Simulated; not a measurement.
For O²⁺ in [He] 2s2 2p2, the spin moment of the 2p shell is fixed at a series of values. Method: non-relativistic Kohn-Sham, PBEsol, spin-polarised, spherical densities, point nucleus; computed with the in-house radial solver. Wanted, and plotted below: the energy and the exchange splitting.

The energy falls with the moment, to −2.43 eV at M = 2 μB, the largest moment run, in line with Hund's first rule (at fractional spins the functional's fractional-spin error adds to the fall). A fit E = −I M²/4 gives an exchange integral I of about 2.4 eV, and the exchange splitting grows nearly in proportion to M, to 4.93 eV (2.5 eV per μB).

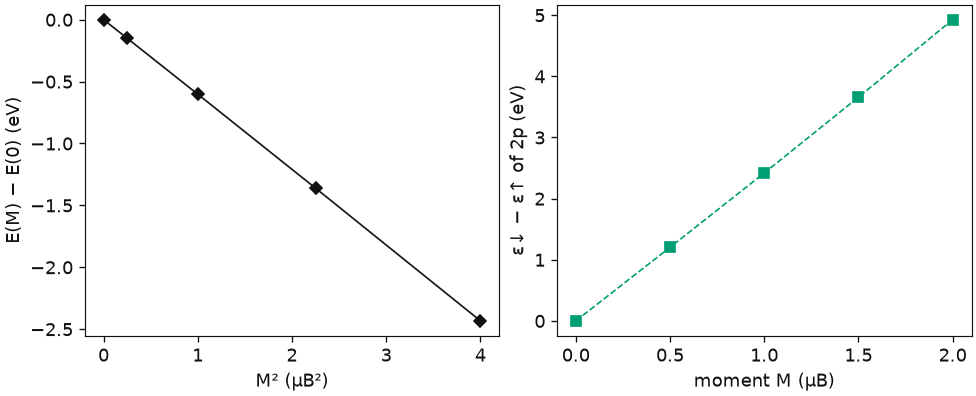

Cost: 5 timed runs behind this took 0.04 to 0.05 s of wall time each (median 0.05 s), on one thread (processor not recorded).
